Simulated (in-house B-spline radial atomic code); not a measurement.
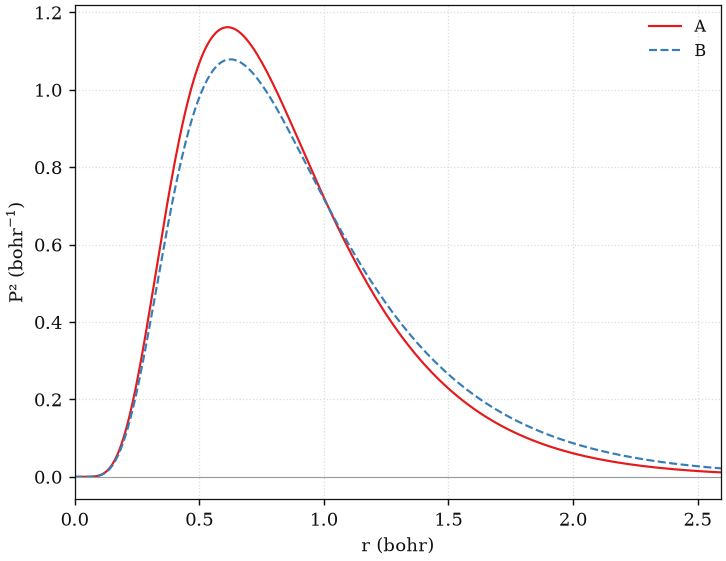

Pm³⁺ (Z = 61, 58 electrons) was computed in two configurations: [Xe] 4f3 6d1 (high spin); [Xe] 4f4 (high spin). All numbers are computed, not measured: scalar-relativistic (spin-free one-electron X2C) LDA (Slater, VWN5), spin-polarised, spherical fractional occupations, Fermi nucleus, basis-set limit (an in-house B-spline radial code). Radial functions and radii carry no picture-change correction.

The plot shows P² of the 4f up orbital in both runs.

Q: Assign A and B.

Answer: A is [Xe] 4f3 6d1 (high spin) (⟨r⟩ = 0.868 bohr, eigenvalue −45.7 eV); B is [Xe] 4f4 (high spin) (⟨r⟩ = 0.927 bohr, eigenvalue −33.1 eV). The orbital is smaller where the other electrons screen the nucleus less.

Of two timed runs behind this, the shorter took 0.34 s of wall time and the longer 0.37 s, on one thread (processor not recorded).
